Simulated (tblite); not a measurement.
**CHN3Se (SMILES c1nn[se]n1) at GFN1-xTB**

Aim: the electronic atomisation energy of CHN3Se at GFN1-xTB, from 5 runs. 

The calculation is run with tblite 0.8.0.

13 further runs of the same task are left out: 13 set aside as unsound or not needed.

**1. The structure to begin with**

CHN3Se has 6 atoms, charge 0, and is taken as a singlet. SMILES: `c1nn[se]n1`. The shape comes from GFN2-xTB, which is rough for such elements, and wasn't checked as a minimum.

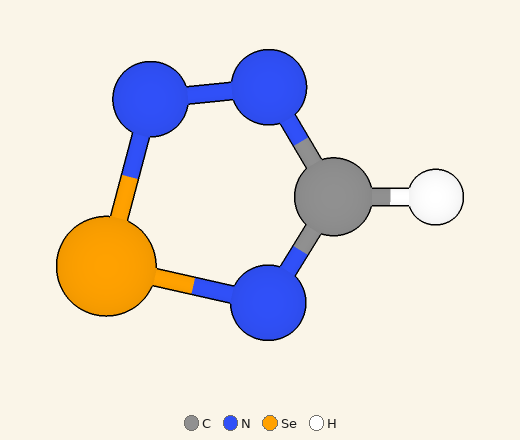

Viewed from a chosen angle; carbon grey, nitrogen blue, selenium orange, hydrogen white.

**2. Energy and forces at GFN1-xTB**

The input, start.xyz:

```xyz
6
start geometry
C      0.283330     0.676960     0.234670
N      0.442090    -0.482560     0.886310
N     -0.095060    -1.470610     0.337360
Se    -0.931820    -0.973110    -1.199320
N     -0.402790     0.661990    -0.881350
H      0.704250     1.587330     0.622330
```

The input, script.py:

```python
import json
import numpy as np
from tblite.interface import Calculator
from tblite.interface import symbols_to_numbers

symbols = list(map(str, np.loadtxt("start.xyz", skiprows=2, usecols=0, dtype=str, ndmin=1)))
numbers = np.array(symbols_to_numbers(symbols))
positions = np.loadtxt("start.xyz", skiprows=2, usecols=(1, 2, 3), ndmin=2) / 0.529177210903

tb = Calculator("GFN1-xTB", numbers, positions, charge=0, uhf=0)
tb.set("verbosity", 0)
tb.set("accuracy", 0.1)
tb.add("spin-polarization", 1.0)
sp = tb.singlepoint()

print(f"E(total): {sp.get('energy'):.8f} Eh")
eps = np.atleast_2d(sp.get("orbital-energies")) * 27.211386
occ = np.atleast_2d(sp.get("orbital-occupations"))
filled = occ.sum(axis=0) if eps.shape[0] == 1 else occ[0]
homo = np.nonzero(filled > 0.5)[0].max()
print(f"HOMO {eps[0, homo]:.4f} eV")
if homo + 1 < eps.shape[1]:
    print(f"LUMO {eps[0, homo + 1]:.4f} eV, gap {eps[0, homo + 1] - eps[0, homo]:.4f} eV")
mu = sp.get("dipole") * 2.541746
print(f"|mu|: {np.linalg.norm(mu):.4f} D, components " + " ".join(f"{c:.4f}" for c in mu))
q = sp.get("charges")
g = sp.get("gradient")
print("atom     charge      dE/dx        dE/dy        dE/dz   (Eh/bohr)")
for i, s in enumerate(symbols):
    print(f"{s:<2}{i + 1:<3} {q[i]:9.4f} {g[i, 0]:12.7f} {g[i, 1]:12.7f} {g[i, 2]:12.7f}")
print(f"gradient norm {np.linalg.norm(g):.6f} Eh/bohr")
out = {k: np.asarray(sp.get(k)).tolist() for k in ("energy", "gradient", "charges", "dipole", "orbital-energies", "orbital-occupations")}
out.update(symbols=symbols, positions=(positions * 0.529177210903).tolist())
json.dump(out, open("results.json", "w"))
```

Command:

```console
python script.py
```

The log of the run:

```text
E(total): -15.49434888 Eh
HOMO -11.5312 eV
LUMO -8.8766 eV, gap 2.6546 eV
|mu|: 1.5507 D, components -0.7553 0.2638 -1.3284
atom     charge      dE/dx        dE/dy        dE/dz   (Eh/bohr)
C 1      0.2505    0.0121485   -0.0071189    0.0215892
N 2     -0.1632   -0.0014103    0.0101098   -0.0053397
N 3     -0.1303   -0.0028338    0.0048260   -0.0064015
Se4      0.3047    0.0063180    0.0113868    0.0065433
N 5     -0.2992   -0.0125584   -0.0163587   -0.0147928
H 6      0.0375   -0.0016641   -0.0028450   -0.0015984
gradient norm 0.041705 Eh/bohr
```

It took 0.31 s on 1 thread of Intel Xeon at 2.50GHz (Skylake/Cascade Lake), shared host.

**3. The C atom: a single-point energy at GFN1-xTB**

The input, molecule.xyz:

```xyz
1
start geometry
C      0.000000     0.000000     0.000000
```

The input, xtb_job.py:

```python
import json
import numpy as np
from tblite.interface import Calculator
from tblite.interface import symbols_to_numbers

symbols = list(map(str, np.loadtxt("molecule.xyz", skiprows=2, usecols=0, dtype=str, ndmin=1)))
numbers = np.array(symbols_to_numbers(symbols))
positions = np.loadtxt("molecule.xyz", skiprows=2, usecols=(1, 2, 3), ndmin=2) / 0.5291772

tb = Calculator("GFN1-xTB", numbers, positions, charge=0, uhf=2)
tb.set("accuracy", 0.1)
tb.add("spin-polarization", 1.0)
sp = tb.singlepoint()

print(f"E(total): {sp.get('energy'):.8f} Eh")
eps = np.atleast_2d(sp.get("orbital-energies")) * 27.211386
occ = np.atleast_2d(sp.get("orbital-occupations"))
filled = occ.sum(axis=0) if eps.shape[0] == 1 else occ[0]
homo = np.nonzero(filled > 0.5)[0].max()
print("  MO   occupation   energy/eV")
for i in range(max(0, homo - 4), min(eps.shape[1], homo + 5)):
    print(f"{i + 1:4d} {filled[i]:10.4f} {eps[0, i]:12.4f}")
mu = sp.get("dipole") * 2.541746
print(f"Dipole moment: {np.linalg.norm(mu):.4f} D, components " + " ".join(f"{c:.4f}" for c in mu))
q = sp.get("charges")
print("Charges:", " ".join(f"{s}{i + 1}={c:+.4f}" for i, (s, c) in enumerate(zip(symbols, q))))
out = {k: np.asarray(sp.get(k)).tolist() for k in ("energy", "gradient", "charges", "dipole", "orbital-energies", "orbital-occupations")}
out.update(symbols=symbols, positions=(positions * 0.529177210903).tolist())
json.dump(out, open("results.json", "w"))
```

Run the same way, it converges to -1.78467 Eh (log not shown).

**4. The H atom: a single-point energy at GFN1-xTB**

The input, start.xyz:

```xyz
1

H      0.000000     0.000000     0.000000
```

The input, script.py:

```python
import json
import numpy as np
from tblite.interface import Calculator
from tblite.interface import symbols_to_numbers

symbols = list(map(str, np.loadtxt("start.xyz", skiprows=2, usecols=0, dtype=str, ndmin=1)))
numbers = np.array(symbols_to_numbers(symbols))
positions = np.loadtxt("start.xyz", skiprows=2, usecols=(1, 2, 3), ndmin=2) / 0.52917721

xtb = Calculator("GFN1-xTB", numbers, positions, charge=0, uhf=1)
xtb.set("accuracy", 0.1)
xtb.add("spin-polarization", 1.0)
res = xtb.singlepoint()

print(f"Total energy: {res.get('energy') * 2625.4996:.8f} kJ/mol")
eps = np.atleast_2d(res.get("orbital-energies")) * 27.211386
occ = np.atleast_2d(res.get("orbital-occupations"))
filled = occ.sum(axis=0) if eps.shape[0] == 1 else occ[0]
homo = np.nonzero(filled > 0.5)[0].max()
print("  MO   occupation   energy/eV")
for i in range(max(0, homo - 4), min(eps.shape[1], homo + 5)):
    print(f"{i + 1:4d} {filled[i]:10.4f} {eps[0, i]:12.4f}")
mu = res.get("dipole") * 2.541746
print(f"Dipole moment: {np.linalg.norm(mu):.4f} D, components " + " ".join(f"{c:.4f}" for c in mu))
q = res.get("charges")
print("Charges:", " ".join(f"{s}{i + 1}={c:+.4f}" for i, (s, c) in enumerate(zip(symbols, q))))
out = {k: np.asarray(res.get(k)).tolist() for k in ("energy", "gradient", "charges", "dipole", "orbital-energies", "orbital-occupations")}
out.update(symbols=symbols, positions=(positions * 0.529177210903).tolist())
json.dump(out, open("results.json", "w"))
```

Run the same way, it converges to -0.43724 Eh (log not shown).

**5. The N atom: the energy at GFN1-xTB**

The input, run.py:

```python
import json
import numpy as np
from ase import Atoms
from ase.units import Bohr
from tblite.ase import TBLite
from ase.units import Debye

mol = Atoms(["N"], positions=Bohr * np.array([
    [0.000000, 0.000000, 0.000000],
]))
start = mol.get_positions()

mol.calc = TBLite(
    method="GFN1-xTB",
    charge=0,
    multiplicity=4,
    accuracy=0.1,
    spin_polarization=1.0,
    verbosity=0,
)
print(f"Energy: {mol.get_potential_energy():.6f} eV")
print(f"Dipole: {np.linalg.norm(mol.get_dipole_moment()) / Debye:.4f} D")
for a, q in zip(mol, mol.get_charges()):
    print(f"{a.symbol}{a.index + 1} {q:+.4f}")
json.dump(dict(energy=mol.get_potential_energy(), forces=mol.get_forces().tolist(), dipole=mol.get_dipole_moment().tolist(), charges=mol.get_charges().tolist(),
               symbols=mol.get_chemical_symbols(), start=start.tolist(), final=mol.positions.tolist()), open("results.json", "w"))
```

Run the same way, it converges to -3.00978 Eh (log not shown).

**6. The Se atom: a single-point energy at GFN1-xTB**

The input, calc.py:

```python
import json
import numpy as np
from tblite.interface import Calculator
from tblite.interface import symbols_to_numbers

geometry = """
Se     0.000000     0.000000     0.000000
"""
lines = [l.split() for l in geometry.strip().splitlines()]
symbols = [l[0] for l in lines]
numbers = np.array(symbols_to_numbers(symbols))
positions = np.array([l[1:4] for l in lines], float) / 0.529177210903

tb = Calculator("GFN1-xTB", numbers, positions, charge=0, uhf=2)
tb.set("verbosity", 0)
tb.set("accuracy", 0.1)
tb.add("spin-polarization", 1.0)
result = tb.singlepoint()

print(f"Energy: {result.get('energy') * 2625.4996:.8f} kJ/mol")
eps = np.atleast_2d(result.get("orbital-energies")) * 27.211386
occ = np.atleast_2d(result.get("orbital-occupations"))
filled = occ.sum(axis=0) if eps.shape[0] == 1 else occ[0]
homo = np.nonzero(filled > 0.5)[0].max()
print("  MO   occupation   energy/eV")
for i in range(max(0, homo - 4), min(eps.shape[1], homo + 5)):
    print(f"{i + 1:4d} {filled[i]:10.4f} {eps[0, i]:12.4f}")
mu = result.get("dipole") * 2.541746
print(f"dipole: {np.linalg.norm(mu):.4f} D, components " + " ".join(f"{c:.4f}" for c in mu))
q = result.get("charges")
print("Charges:", " ".join(f"{s}{i + 1}={c:+.4f}" for i, (s, c) in enumerate(zip(symbols, q))))
out = {k: np.asarray(result.get(k)).tolist() for k in ("energy", "gradient", "charges", "dipole", "orbital-energies", "orbital-occupations")}
out.update(symbols=symbols, positions=(positions * 0.529177210903).tolist())
json.dump(out, open("results.json", "w"))
```

Run the same way, it converges to -3.24815 Eh (log not shown).

**7. Outcome**

At GFN1-xTB:

| quantity | value |
| --- | --- |
| molecule: total energy | -15.49435 Eh |
| molecule: dipole moment | 1.55 D |
| molecule: HOMO energy | -11.53 eV |
| molecule: LUMO energy | -8.88 eV |
| molecule: HOMO–LUMO gap | 2.65 eV |
| molecule: largest force on an atom | 1.325 eV/Å |
| C atom: total energy | -1.78467 Eh |
| C atom: dipole moment | 0.00 D |
| C atom: HOMO energy (as the program lists it) | -11.29 eV |
| C atom: largest force on an atom | 0.000 eV/Å |
| H atom: total energy | -0.43724 Eh |
| H atom: dipole moment | 0.00 D |
| H atom: HOMO energy (as the program lists it) | -12.87 eV |
| H atom: largest force on an atom | 0.000 eV/Å |
| N atom: total energy | -3.00978 Eh |
| N atom: dipole moment | 0.00 D |
| N atom: largest force on an atom | 0.000 eV/Å |
| Se atom: total energy | -3.24815 Eh |
| Se atom: dipole moment | 0.00 D |
| Se atom: HOMO energy (as the program lists it) | -11.14 eV |
| Se atom: LUMO energy (as the program lists it) | -1.48 eV |
| Se atom: largest force on an atom | 0.000 eV/Å |
| electronic atomisation energy | 27.074 eV |

Taking the molecule apart into free atoms costs 27.07 eV (624 kcal/mol), before zero-point energy and without spin-orbit coupling. The largest force (molecule) is 1.33 eV/Å: the shape isn't a stationary point for this species at this level. Tight-binding and semi-empirical models aren't fitted to free atoms, so this value can be far from the true one. Mulliken charges (molecule) run from -0.30 on N5 to +0.30 on Se4.
